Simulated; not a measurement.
C₄H₁₃BSi: several calculations on one system

### Relaxation

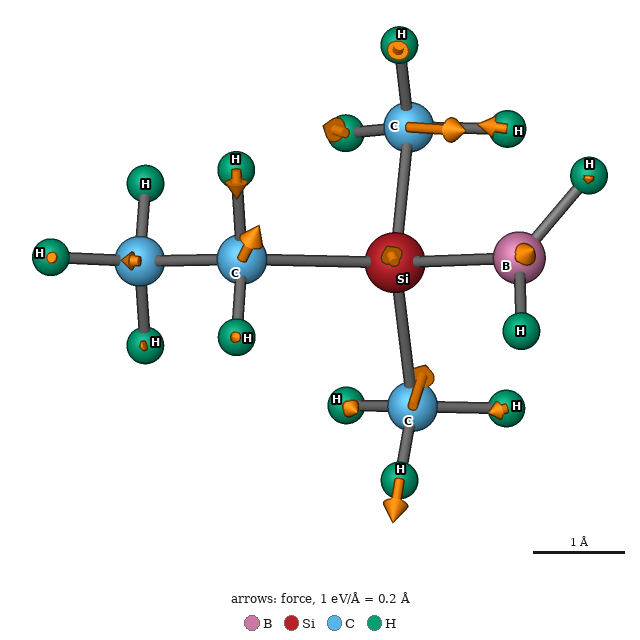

Starting geometry of C4H13BSi with the computed forces as orange arrows. The picture is a ball-and-stick view, seen at a tilt.

The run was meant to prepare an end point of a later path (torsion) calculation, from a guessed geometry; whether the relaxed structure still is that end point isn't judged here.

Method: RKS PBE/STO-3G. Settings: no spin polarisation; force threshold 0.015 eV/Å; at most 40 steps.

> What follows when this structure is relaxed?

It isn't relaxed: the largest force vector, on a C atom, is 4.62 eV/Å. The final displacements have little in common with the starting forces (cosine between the two patterns 0.18). The energy falls by 0.608 eV in 20 accepted moves (25 points after the start). Largest force component: 4.4 eV/Å at the start, 0.0052 eV/Å at the end. The line search rejected the trial steps at points 2, 4, 10, 17, 23 of the run, counted from 0. The forces were under the threshold at step 6 (counted from 0), but the run went on from there. The atom that moves furthest after the best rigid fit is an H atom (0.60 Å). By element the largest moves are H 0.60 Å, B 0.15 Å, C 0.07 Å, Si 0.06 Å. Among the contacts that change: B–Si 1.890 → 1.965 Å, C–H 1.041 → 1.103 Å, C–H 1.158 → 1.107 Å, C–C 1.513 → 1.556 Å. Among the angles between lasting bonds that change: H–C–H 115.9° → 107.7°, Si–C–H 104.0° → 111.2°, Si–C–H 104.8° → 111.3°. Among other motions, groups turn about B–Si by about 30°. The run took 77 s on 1 thread of Intel(R) Xeon(R) 6975P-C (Granite Rapids) (shared host), peak memory 0.16 GiB.

Limits of the set-up: STO-3G is a minimal basis, so the numbers are rough.

### Relaxation

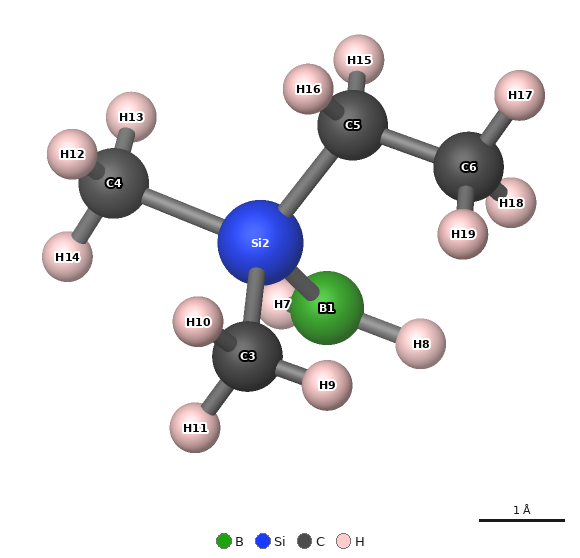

C4H13BSi, before the relaxation. Style: ball-and-stick. Shown at a tilt.

The run was meant to prepare an end point of a later path (torsion) calculation, from a guessed geometry; whether the relaxed structure still is that end point isn't judged here.

All numbers below come from RKS PBE/STO-3G.

Input file:
```yaml
crystal:
  periodic: [false, false, false]
  atoms:
    - { symbol: B, position_ang: [-2.1707, 0.1163, 1.0359] }
    - { symbol: Si, position_ang: [-0.4144, -0.1272, 0.3825] }
    - { symbol: C, position_ang: [-0.2195, -1.9347, -0.0264] }
    - { symbol: C, position_ang: [0.8692, 0.3856, 1.7166] }
    - { symbol: C, position_ang: [-0.1434, 0.9098, -1.1738] }
    - { symbol: C, position_ang: [-1.08998, 0.52215, -2.28871] }
    - { symbol: H, position_ang: [-2.3733, 0.5967, 2.1115] }
    - { symbol: H, position_ang: [-3.099, -0.0809, 0.3219] }
    - { symbol: H, position_ang: [-0.8679, -2.2051, -0.7947] }
    - { symbol: H, position_ang: [0.8643, -2.1222, -0.2973] }
    - { symbol: H, position_ang: [-0.4277, -2.5416, 0.9087] }
    - { symbol: H, position_ang: [1.8499, 0.1646, 1.4054] }
    - { symbol: H, position_ang: [0.6435, 1.487, 1.9086] }
    - { symbol: H, position_ang: [0.5526, -0.1861, 2.6626] }
    - { symbol: H, position_ang: [-0.26989, 1.96763, -0.8997] }
    - { symbol: H, position_ang: [0.94114, 0.71532, -1.53072] }
    - { symbol: H, position_ang: [-0.88361, 1.14291, -3.19548] }
    - { symbol: H, position_ang: [-2.12612, 0.69, -1.95089] }
    - { symbol: H, position_ang: [-0.98254, -0.55168, -2.55751] }
basis:
  gaussian: { orbitals: STO-3G }
hamiltonian:
  xc: pbe
relax:
  f_tol: 0.015
  max_steps: 40
output:
  orbitals: {}
```

Command:
```bash
dft run input.yaml --threads 1 --pin off --max-ram 2048MiB --backend cpu --events-out ev --progress --plain --runs-dir out
```

Where does the relaxation end?

Answer. H7 moves most after the best rigid fit: 0.57 Å. By element the largest moves are H 0.57 Å, B 0.13 Å, C 0.08 Å, Si 0.07 Å. Near-neighbour distances that change, for instance: B1–Si2 1.890 → 1.966 Å, C3–H9 1.041 → 1.103 Å, C4–H12 1.052 → 1.103 Å, C5–H16 1.158 → 1.107 Å. Among the angles between lasting bonds that change: H12–C4–H13 115.9° → 107.5°, Si2–C4–H13 104.0° → 111.5°, Si2–C4–H14 104.8° → 111.2°. Among other motions, groups turn about B1–Si2 by about 25°. Over 18 accepted moves (22 points after the start) the energy falls by 0.615 eV. The largest force component goes from 4.4 to 0.0056 eV/Å. The line search rejected the trial steps at points 2, 9, 15, 18 of the run, counted from 0. The forces were under the threshold at step 6 (counted from 0), but the run went on from there.

Final geometry:

```xyz
19

B    -2.2881    0.1334    1.0812
Si   -0.4496   -0.0882    0.4211
C    -0.2099   -1.9348    0.0556
C     0.8388    0.4232    1.7061
C    -0.1191    0.8919   -1.1753
C    -1.0610    0.5248   -2.3582
H    -2.5453    0.0715    2.2330
H    -3.2001    0.2998    0.3480
H    -0.9261   -2.2951   -0.7016
H     0.8078   -2.1225   -0.3272
H    -0.3444   -2.5445    0.9647
H     1.8622    0.2253    1.3447
H     0.7716    1.4988    1.9402
H     0.7034   -0.1317    2.6495
H    -0.2138    1.9751   -0.9666
H     0.9302    0.7272   -1.4888
H    -0.8285    1.1333   -3.2535
H    -2.1215    0.7013   -2.0959
H    -0.9541   -0.5404   -2.6385
```

After the run, drawn alike:

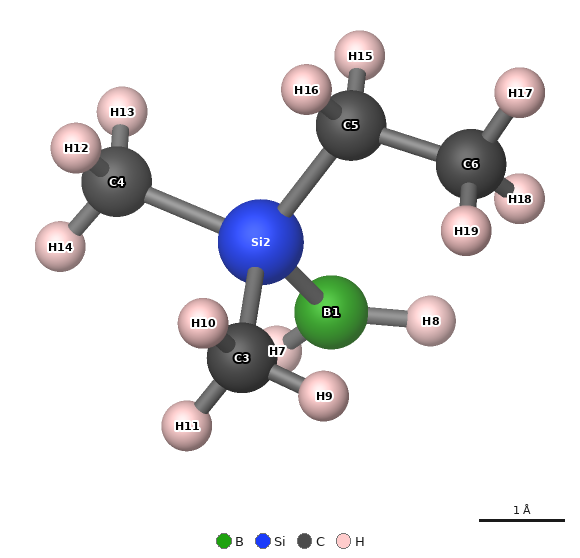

Limits of the set-up: STO-3G is a minimal basis, so the numbers are rough.

### Path

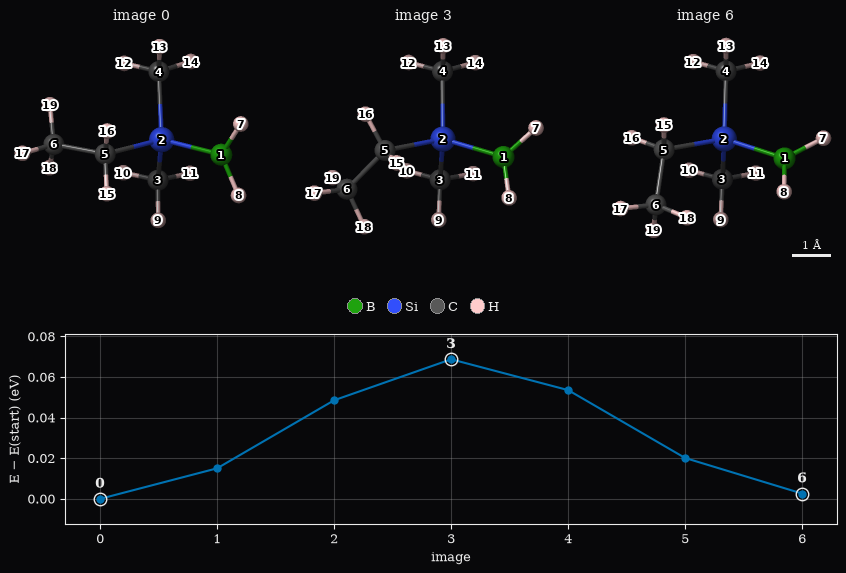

A search for the minimum-energy path of C4H13BSi by the nudged elastic band. Images are numbered from 0 (start) to 6 (end). The picture is a ball-and-stick view, seen at a tilt.

Theory: RKS PBE/STO-3G. Set-up: 5 movable images; climbing image; force threshold 0.05 eV/Å; iteration limit 60; starting path through a guess of the saddle point.

Describe the mechanism and the energy profile.

The energy climbs by 0.069 eV to image 3 and then falls by 0.066 eV, so the end point sits at 0.003 eV. The motion is a rotation about the Si2–C5 bond by about 120°, with a turn of about 55° about B1–Si2. No bond forms or breaks between the ends. Among the angles between lasting bonds that change up to the highest image: B1–Si2–C3 112.1° → 108.5°, B1–Si2–C5 106.1° → 109.3°. The band converged in 6 iterations. The largest component of the band force went from 5.8 to 0.013 eV/Å. The climbing image converged on the top of the path. Its vibrational analysis gives 2 imaginary modes over 30i cm⁻¹, so it isn't confirmed as a transition state.

Limits of the set-up: STO-3G is a minimal basis, so the numbers are rough.

The run took 86 s on 1 thread of Intel(R) Xeon(R) 6975P-C (Granite Rapids), with other jobs on the host, peak memory 0.23 GiB.
